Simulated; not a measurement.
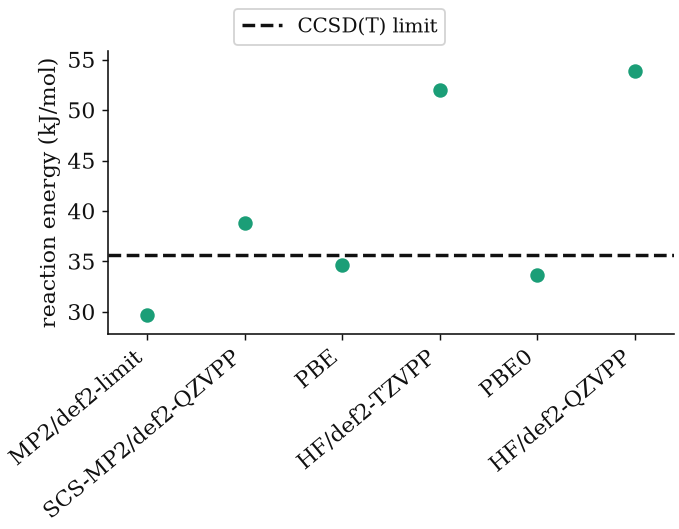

Electronic reaction energy of SiH₂IF (F[SiH2]I) + HCl (Cl) → SiH₂ICl (Cl[SiH2]I) + HF (F) (SMILES in brackets) at several levels (functionals in def2-TZVPP unless a basis is named), isolated molecules at PBE0-D4 triple-zeta geometries, minima by their frequencies, no zero-point or thermal terms. The line is frozen-core CCSD(T) at the basis limit (MP2 extrapolated from triple and quadruple zeta, plus CCSD(T) less MP2 in a smaller set). The distance of SCS-MP2/def2-QZVPP to the limit includes basis error. Core potentials past Kr. The limit lies 4.9 kJ/mol from CCSD(T)/def2-TZVPP, so the line itself is uncertain by a part of that.

**What do zero-point energy and temperature add?**

Zero-point change 3.7 kJ/mol; at 298.15 K and 1 bar the CCSD(T) limit plus thermal terms gives an enthalpy of reaction of 40.1 and a free energy of 40.4 kJ/mol (harmonic PBE0-D4 modes, ideal gas).

**Give the values.**

| level | kJ/mol | less CCSD(T) limit |
| --- | --- | --- |
| MP2/def2-limit | 29.7 | −5.9 |
| SCS-MP2/def2-QZVPP | 38.8 | 3.2 |
| PBE | 34.6 | −1.0 |
| HF/def2-TZVPP | 52.0 | 16.4 |
| PBE0 | 33.7 | −1.9 |
| HF/def2-QZVPP | 53.9 | 18.3 |
| CCSD(T) limit | 35.6 | 0.0 |

Note: outer-core shells are correlated without core-valence functions, which makes the correlated values less sure; spin-orbit coupling is left out, and with I it can shift these values.
